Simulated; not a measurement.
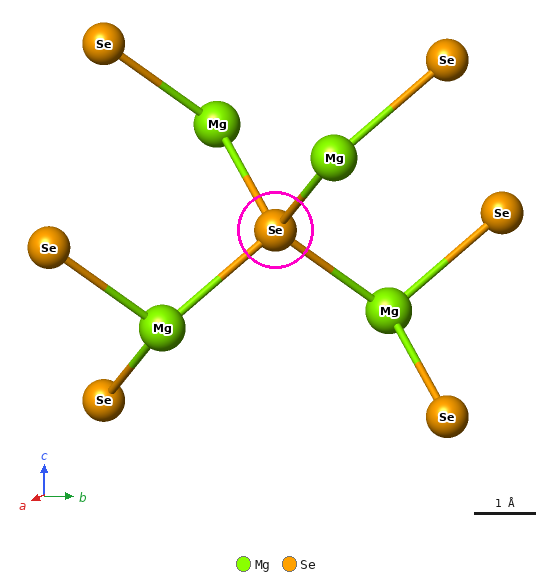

Perfect MgSe. The picture is a ball-and-stick view of the atoms within 4.6 Å of one point, in a slice 4.2 Å thick across the line of sight, seen slightly off an axis.

These are results of an electronic-structure code, DFT, PBEsol, PAW, plane waves, not measurements. Settings: plane-wave cutoff 420 eV; k-point mesh 1 × 1 × 1; mesh shifted by (0.25, 0.25, 0.25); collinear spin. Fermi-Dirac smearing of 0.01 eV. A uniform background neutralises the charged cell. The axes drawn are those of the host's conventional cell.

A selenium atom is taken out (a vacancy) at the ringed place, in charge state +1. The supercell has 64 sites, and the atoms are relaxed at the host's cell.

Q: How do the neighbours respond?

A: Around the empty Se site the host had 4 Mg at 2.57 Å; after relaxation the nearest atoms are 4 Mg at 2.69 to 2.70 Å. Of the host's atoms, a magnesium atom moves furthest from its site, by 0.13 Å. The cell's net moment is 1.00 μB.

The relaxed defect, seen from the same direction:

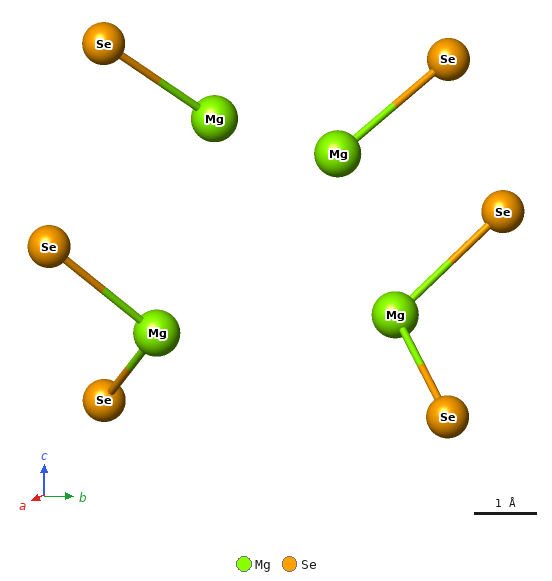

Limits of the set-up: the cell is charged, on a uniform background, and energies carry no finite-size correction.

Time and hardware: the run behind this (63 atoms in its input, 3 SCF iterations) took 9.6 s of wall time on one NVIDIA GB300 GPU, with 8 threads of Arm Neoverse V2. Launch command: `dft run in.yaml --threads 8 --pin off --max-ram 118750MiB --runs-dir r --events-out ev --progress --plain --backend cuda --devices 0,`. The machine was shared with other jobs. The program was a development build.
